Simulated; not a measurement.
# Transmission past a defect: (3,3) C nanotube, P in place of one C

Wanted: the relaxed defect and the transmission past it, beside the channels of the perfect wire.

Main program and level: unnamed code; DFT PBE, plane waves, PAW; relaxation of a wire's period, in the first sound run; inputs show where later runs differ.

## (1) Set-up

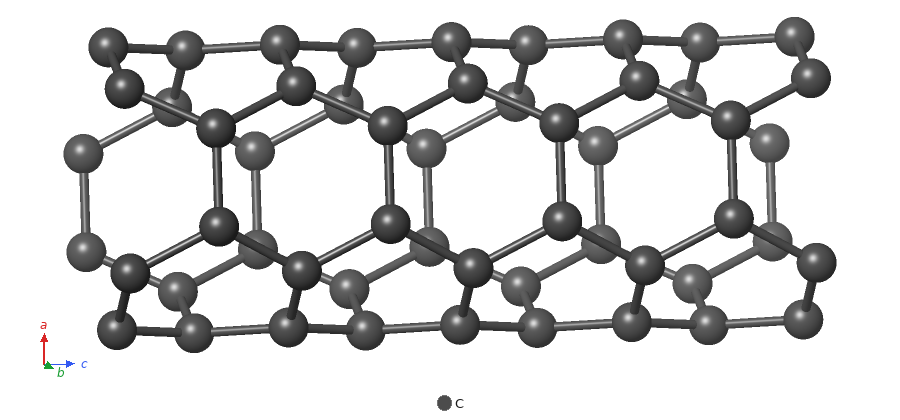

Start, viewed from the side, with the c axis across the page; carbon dark grey. 1×1×4 cells are drawn. Some periodic images of atoms are drawn too.

The cell holds 12 atoms: 12 C. Cell: a = 10.868 Å, b = 10.806 Å, c = 2.460 Å, α = 90.0°, β = 90.0°, γ = 90.0°. Vacuum lies along a and b. The structure's axis is c.

## (2) Relaxing the period

Band widths follow the bond lengths, so the wire is relaxed first. The atoms and the third cell vector are free; the box across stays fixed as vacuum. A Fermi-Dirac smearing is set since the result may be a metal. The pressure printed is a third of the stress's trace over the whole box, vacuum included; only the stress along the axis is relaxed.

Input file input.yaml:

```yaml
crystal:
  lattice:
    - [10.868, 0.0, 0.0]
    - [0.0, 10.806, 0.0]
    - [0.0, 0.0, 2.4595121467]
  atoms:
    - { symbol: C, position: [0.643369038, 0.621000301, 0.0] }
    - { symbol: C, position: [0.687154982, 0.500009175, 0.0] }
    - { symbol: C, position: [0.31284505, 0.500009175, 0.5] }
    - { symbol: C, position: [0.356630994, 0.379018048, 0.5] }
    - { symbol: C, position: [0.467500897, 0.685378334, 0.5] }
    - { symbol: C, position: [0.593577499, 0.663020078, 0.5] }
    - { symbol: C, position: [0.593577499, 0.336998271, 0.5] }
    - { symbol: C, position: [0.675868157, 0.435631141, 0.5] }
    - { symbol: C, position: [0.324131875, 0.564387208, 0.0] }
    - { symbol: C, position: [0.406422533, 0.663020078, 0.0] }
    - { symbol: C, position: [0.406422533, 0.336998271, 0.0] }
    - { symbol: C, position: [0.532499135, 0.314640015, 0.0] }
kpoints:
  mp_grid: { grid: [1, 1, 33] }
scf:
  occupations: { method: fermi_dirac, width: 0.05 }
hamiltonian:
  xc: pbe
relax:
  cell: { fix: [a, b, alpha, beta, gamma] }
  max_steps: 60
```

On the command line:

```bash
$ dft run input.yaml --threads 16 --pin off --max-ram 61440MiB --backend cuda --events-out ev --progress --plain --runs-dir out --max-vram 78GiB
```

Numbers of over 12 decimals in the logs are rounded to 6 here.

What it wrote:

```text
Engine: dft, aarch64-unknown-linux-gnu
Pseudopotentials: kind: paw
Pseudopotential: C, paw, valence charge 4, recommended cutoff 420 eV (normal), C.paw
Functional definition: PBE
  parameter kappa = 0.804
  parameter beta = 0.066725
  exchange = pbe_x(kappa = kappa, mu = beta*pi^2/3)
  correlation = pbe_c(beta = beta)
concurrent solve slots: 9 of 16 are kept, ahead of what memory takes: no pass of the eigensolver takes more rounds on 9
[...]
Crystal: 12 atoms, lattice volume = 288.844 Å³
Basis set: ecut = 420 eV, 5637 PW (Γ), exchange–correlation on 150×150×36 points (8 copies of the dense FFT grid, shifted against one another)
Bands: 36, of which v1, the nominal top of the filled ones, is band 24 counted from 1 (23 counted from 0)
Symmetry: 4 space group operations
Space group: P21/m (ITA 11), of the structure as read, at distance tolerance 6.6e-5 Å
k-points: 17 of 33
Non-local potential: C, projectors of the file, l = 0: 2, l = 1: 2, l = 2: 1
PAW form: soft (Blöchl's): semilocal exchange-correlation on the pseudo side does not see the compensation charge
PAW one-centre angular grid: C, 110 points (default); XC on 64 Gauss nodes
Initial density: superposition of atomic densities (neutral atoms: chi_scale 0, normalization atom), corrected by the library's trained network
Initial wavefunctions: pseudopotential atomic-orbital guess
[...]
Functional: x = pbe(κ = 0.804, μ = 0.219515), c = pbe(β = 0.066725)
SCF iter   1: F=—  HF=-3005.117300 eV  |F-HF|=—  |Δ(HF+E_count)|=         —  Δρ=6.24e-3  dr2=6.55e-2  ethr=1.77e-3  ⟨swp⟩=12.7  Hψ=4230  notcnv=0  defer=43
preconditioner: auto → LDOS  [insulator: Δε(μ)=0.149 eV  Ē_g=14.057 eV  σ=0.050 eV  W_gap=0.63  n_scr=36 (ndim 8)  ℏωp=15.1 eV  f_vac=0.617  D(μ)=0.79/eV (n_scr^D=4)  ε∞_Penn≈2.2  β→1.0]
SCF iter   2: F=—  HF=-3005.124089 eV  |F-HF|=—  |Δ(HF+E_count)|=   6.79e-3  Δρ=1.54e-3  dr2=8.15e-3  ethr=1.36e-4  ⟨swp⟩=3.6  Hψ=1383  notcnv=0  defer=69
[...]
SCF iter   7: F=-3005.120788 eV  HF=-3005.120788 eV  |F-HF|=1.07e-8  |Δ(HF+E_count)|=   9.14e-8  Δρ=1.69e-6  dr2=1.70e-8  ethr=2.08e-10  ⟨swp⟩=5.0  Hψ=2188  notcnv=0
SCF 1 converged in 7 iterations: F = -3005.120788 eV  dr2 = 1.70e-8
  greatest PAW one-centre occupation: 0.679 electrons in one spin orbital (limit 2), on the C atom at site 3 (counted from 0), in its partial waves of l = 0
relax step   1: F+E_penalty+E_count = -3005.12078838 eV  Δ(F+E_penalty+E_count) = +0.000e0 eV  max|allowed force component| = 1.030e0 eV/Å  Δτ_max = 0.0000 Å  P = +5.740 GPa  Ω = 288.844 Å³  fix = [a, b, alpha, beta, gamma]  reactions: a +6.817, b +6.801 GPa; gamma -0.012 GPa/rad  (7 SCF iters, dr2 threshold 1.00e-7 eV, accepted)
concurrent solve slots: 9 of 16 are kept, ahead of what memory takes: no pass of the eigensolver takes more rounds on 9
[...]
Crystal: 12 atoms, lattice volume = 288.884 Å³
[...]
iter 1 solved again at ethr=7.46e-4 eV; its pass at ethr=3.10e-3 eV (dr2=3.58e-1 eV) is discarded
SCF iter   1: F=—  HF=-3005.594242 eV  |F-HF|=—  |Δ(HF+E_count)|=         —  Δρ=1.14e-2  dr2=3.44e-1  ethr=7.46e-4  ⟨swp⟩=2.5  Hψ=2835  notcnv=0
preconditioner: auto → LDOS  [insulator: Δε(μ)=0.160 eV  Ē_g=13.712 eV  σ=0.050 eV  W_gap=0.66  n_scr=36 (ndim 8)  ℏωp=15.1 eV  f_vac=0.599  D(μ)=0.72/eV (n_scr^D=4)  ε∞_Penn≈2.2  β→1.0]
SCF iter   2: F=—  HF=-3005.638389 eV  |F-HF|=—  |Δ(HF+E_count)|=   4.41e-2  Δρ=7.25e-3  dr2=4.67e-1  ethr=7.16e-4  ⟨swp⟩=4.9  Hψ=2032  notcnv=0  defer=19
[...]
SCF iter   6: F=-3005.495899 eV  HF=-3005.495899 eV  |F-HF|=3.53e-7  |Δ(HF+E_count)|=   1.10e-7  Δρ=1.11e-5  dr2=4.45e-7  ethr=1.89e-9  ⟨swp⟩=2.9  Hψ=2192  notcnv=0
SCF 2 converged in 6 iterations: F = -3005.495899 eV  dr2 = 4.45e-7
  greatest PAW one-centre occupation: 0.670 electrons in one spin orbital (limit 2), on the C atom at site 10 (counted from 0), in its partial waves of l = 0
relax step   2: F+E_penalty+E_count = -3005.49589860 eV  Δ(F+E_penalty+E_count) = -3.751e-1 eV  max|allowed force component| = 4.769e-1 eV/Å  Δτ_max = 0.0505 Å  P = +1.840 GPa  Ω = 288.884 Å³  energy of the carried Pulay correction = -5.018e-5 eV  fix = [a, b, alpha, beta, gamma]  reactions: a +2.075, b +2.053 GPa; gamma -0.011 GPa/rad  (6 SCF iters, dr2 threshold 1.20e-6 eV, accepted)
[...]
relax step   3: F+E_penalty+E_count = -3005.53990361 eV  Δ(F+E_penalty+E_count) = -4.401e-2 eV  max|allowed force component| = 1.823e-1 eV/Å  Δτ_max = 0.0194 Å  P = +0.138 GPa  Ω = 289.574 Å³  energy of the carried Pulay correction = -9.094e-4 eV  fix = [a, b, alpha, beta, gamma]  reactions: a +0.195, b +0.171 GPa; gamma -0.008 GPa/rad  (6 SCF iters, dr2 threshold 1.20e-6 eV, accepted)
[...]
relax step   4: F+E_penalty+E_count = -3005.54198313 eV  Δ(F+E_penalty+E_count) = -2.080e-3 eV  max|allowed force component| = 8.869e-3 eV/Å  Δτ_max = 0.0027 Å  P = -0.038 GPa  Ω = 289.737 Å³  energy of the carried Pulay correction = -1.113e-3 eV  fix = [a, b, alpha, beta, gamma]  reactions: a -0.004, b -0.029 GPa; gamma -0.009 GPa/rad  (4 SCF iters, dr2 threshold 1.20e-6 eV, accepted)
[...]
relax step   5: F+E_penalty+E_count = -3005.54209382 eV  Δ(F+E_penalty+E_count) = -1.107e-4 eV  max|allowed force component| = 1.109e-3 eV/Å  Δτ_max = 0.0004 Å  P = -0.009 GPa  Ω = 289.663 Å³  energy of the carried Pulay correction = -1.020e-3 eV  fix = [a, b, alpha, beta, gamma]  reactions: a -0.012, b -0.034 GPa; gamma -0.010 GPa/rad  (5 SCF iters, dr2 threshold 1.61e-8 eV, accepted)
[...]
relax step   6: F+E_penalty+E_count = -3005.54313848 eV  Δ(F+E_penalty+E_count) = -1.045e-3 eV  max|allowed force component| = 1.076e-3 eV/Å  Δτ_max = 0.0000 Å  P = -0.000 GPa  Ω = 289.663 Å³  fix = [a, b, alpha, beta, gamma]  reactions: a +0.002, b -0.023 GPa; gamma -0.008 GPa/rad  stress off target by 2.08e-2 GPa on what of the cell is left free  SCF on the basis re-selected at this cell (its energy is not comparable with the rows above)  (5 SCF iters)
[...]
SCF converged after 5 iterations
Free energy (F): -3005.543138 eV
Harris-Foulkes:  -3005.543138 eV  (|F-HF|=6.68e-11)
Internal energy: -3005.539400 eV  (E = F + TS)
E sigma→0 (E₀):  -3005.541269 eV
Entropy (-TS):   -0.003739 eV (-0.312 meV/atom)
Fermi energy:    -0.001003 eV
--- Per-component energies (eV) ---
  E_band       = -450.309513
  E_kinetic    = 1085.987881
  E_local      = -9903.665903  (includes V_loc(G=0)·N_el)
  E_nonlocal   = 326.383746
  E_hartree    = 4415.622265
  E_xc         = -573.292097
  E_vxc        = -709.631111  (∫ρ·V_xc dr)
  E_paw        = -1191.314147  (= ΣΔE_a)
  E_vpaw       = -80.628688  (= ΣTr[D̂ρ^β])
  E_aug_tail   = 0.000090  (compensation charges beyond the density's cutoff)
  E_ewald      = 2834.738765
  E_smearing   = -0.003739  (= −TS)
  E_closure    = 0.000000  (closes the sum)
  Σ components = -3005.543138   (vs F -3005.543138, Δ=0.00e0)
--- Forces (eV/Å), atoms counted from 1 ---
  atom   1  C     -0.00005232    -0.00047025     0.00000000
  atom   2  C     -0.00048379     0.00080004     0.00000000
  atom   3  C      0.00048379    -0.00080004     0.00000000
  atom   4  C      0.00005232     0.00047025     0.00000000
  atom   5  C      0.00070309    -0.00073339     0.00000000
  atom   6  C     -0.00054099     0.00026283     0.00000000
  atom   7  C      0.00053385     0.00006216     0.00000000
  atom   8  C     -0.00107630    -0.00043036     0.00000000
  atom   9  C      0.00107630     0.00043036     0.00000000
  atom  10  C     -0.00053385    -0.00006216     0.00000000
  atom  11  C      0.00054099    -0.00026283     0.00000000
  atom  12  C     -0.00070309     0.00073339     0.00000000
  max |Σ_I F_I| component: 4.34e-19 eV/Å
--- Stress (GPa, compression-positive) ---
        0.001877       0.007870       0.000000
        0.007870      -0.022788       0.000000
        0.000000       0.000000       0.020766
  P = ⅓ Tr σ = -0.0000 GPa (-0.000 kbar)
--- Band table (eV; the first three rows and the last of 17) ---
  k-point 0: bands = [... 20 lower, -3.9496, -3.5126, -3.2288, -1.4713, 1.1212, 3.0802, 3.3682, 3.3967, ... 8 higher]
  k-point 1: bands = [... 20 lower, -3.9333, -3.5373, -3.2965, -1.4544, 1.1238, 3.1022, 3.3832, 3.3991, ... 8 higher]
  k-point 2: bands = [... 20 lower, -3.8847, -3.6116, -3.4932, -1.4038, 1.1274, 3.1675, 3.4005, 3.4258, ... 8 higher]
  k-point 16: bands = [... 20 lower, -2.8049, -2.8034, -2.4642, -2.4626, 0.8743, 0.8754, 1.0796, 1.0801, ... 8 higher]
--- Relaxed structure (5 steps of the walk, 5 accepted, 1 SCFs on fresh bases) ---
  F+E_penalty+E_count = -3005.54313848 eV   max|allowed force component| = 1.076e-3 eV/Å   (the final SCF, on the basis selected at the relaxed cell)
  cell:  # Å, volume = 289.6627 Å³
    - [10.868, 0, 0.0]
    - [0, 10.806, 0.0]
    - [0.0, 0.0, 2.466482]
  atoms:
    - { symbol: C, position: [0.648270, 0.625322, 0.0] }
    - { symbol: C, position: [0.693514, 0.500081, 0.0] }
    - { symbol: C, position: [0.306486, 0.499919, 0.500000] }
    - { symbol: C, position: [0.351730, 0.374678, 0.500000] }
    - { symbol: C, position: [0.466301, 0.691757, 0.500000] }
    - { symbol: C, position: [0.596809, 0.668744, 0.500000] }
    - { symbol: C, position: [0.596794, 0.331411, 0.500000] }
    - { symbol: C, position: [0.681871, 0.433552, 0.500000] }
    - { symbol: C, position: [0.318129, 0.566448, 0.0] }
    - { symbol: C, position: [0.403206, 0.668589, 0.0] }
    - { symbol: C, position: [0.403191, 0.331256, 0.0] }
    - { symbol: C, position: [0.533699, 0.308243, 0.0] }
```

Run time: 2.5 s. Hardware: 1 × NVIDIA GB200 with 16 threads of Arm Neoverse V2, shared host; peak memory 1.1 GiB.

Step by step:

```
step  energy less that of the first step (eV)  largest force component (eV/Å)  pressure (GPa)  volume (Å³)
   1                                   0.0000                          1.0299            5.74       288.84
   2                                  -0.3751                          0.4769            1.84       288.88
   3                                  -0.4191                          0.1823            0.14       289.57
   4                                  -0.4212                          0.0089           -0.04       289.74
   5                                  -0.4213                          0.0011           -0.01       289.66
   6                                  -0.4223                          0.0011            0.00       289.66
```

The log counts 1 steps on a newly chosen plane-wave basis, not all of them marked here; energy and pressure can jump at such steps.

The run keeps the 4 symmetry operations that it works with, so distortions that break them were not tested.

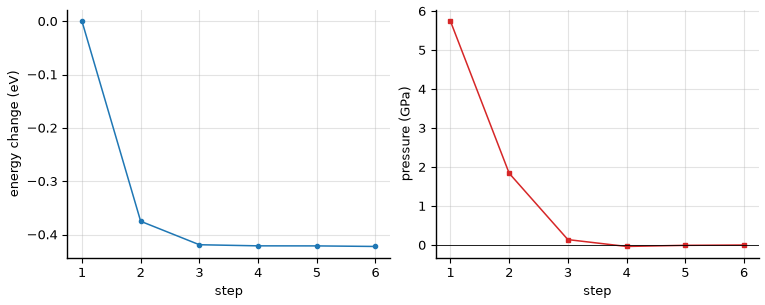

Energy and pressure along the relaxation.

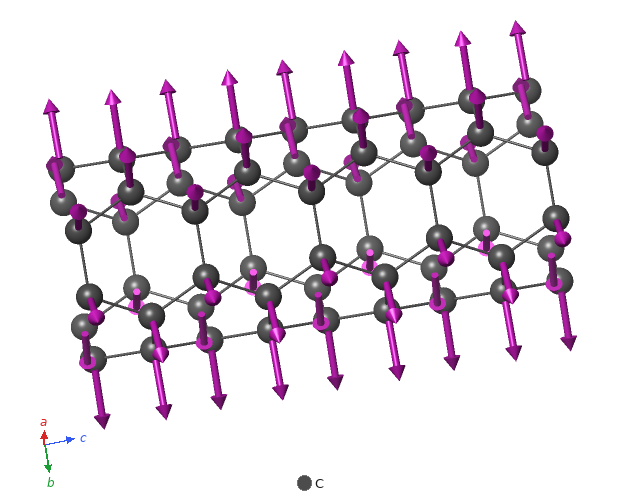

Displacements in the relaxation, exaggerated, measured against the changing cell; the longest in the cell stands for 0.07 Å. 1×1×4 cells are drawn. Some periodic images of atoms are drawn too.

```
cell as run  before  after  change
      c (Å)   2.460  2.466  +0.3 %
```

The atoms that moved most (Å, along periodic axes as changes of fractional coordinates times the final cell, across vacuum about the mean position):

```
atom      dx      dy     dz  length
  C6   0.035   0.062  0.000   0.071
 C11  -0.035  -0.062  0.000   0.071
  C1   0.053   0.047  0.000   0.071
  C4  -0.053  -0.047  0.000   0.071
  C5  -0.013   0.069  0.000   0.070
 C12   0.013  -0.069  0.000   0.070
 C10  -0.035   0.060  0.000   0.070
  C7   0.035  -0.060  0.000   0.070
```

The relaxed structure:

```cif
data_structure
_symmetry_space_group_name_H-M 'P 1'
_symmetry_Int_Tables_number 1
_cell_length_a 10.8680
_cell_length_b 10.8060
_cell_length_c 2.4665
_cell_angle_alpha 90.000
_cell_angle_beta 90.000
_cell_angle_gamma 90.000
_cell_volume 289.66
loop_
_atom_site_label
_atom_site_type_symbol
_atom_site_fract_x
_atom_site_fract_y
_atom_site_fract_z
_atom_site_occupancy
C1 C 0.64827 0.62532 0.00000 1
C2 C 0.69351 0.50008 0.00000 1
C3 C 0.30649 0.49992 0.50000 1
C4 C 0.35173 0.37468 0.50000 1
C5 C 0.46630 0.69176 0.50000 1
C6 C 0.59681 0.66874 0.50000 1
C7 C 0.59679 0.33141 0.50000 1
C8 C 0.68187 0.43355 0.50000 1
C9 C 0.31813 0.56645 0.00000 1
C10 C 0.40321 0.66859 0.00000 1
C11 C 0.40319 0.33126 0.00000 1
C12 C 0.53370 0.30824 0.00000 1
```

This step gave:

| Item | Value |
| --- | --- |
| energy at zero smearing | -3005.5413 eV |
| cell length along the wire | 2.466 Å |

The cell's length comes to 2.466 Å with spin left out.

(Continued in part 2 of 3.)

[Logs are printed without paths, hosts, clocks, repeated set-up lines and the standing remarks that a program may print on its own settings, such as how far it seeks lower states.]

[Hosts, paths, dates, database ids (printed as entryN), source tags and the programs' standing remarks are cut or masked in the printed files.]
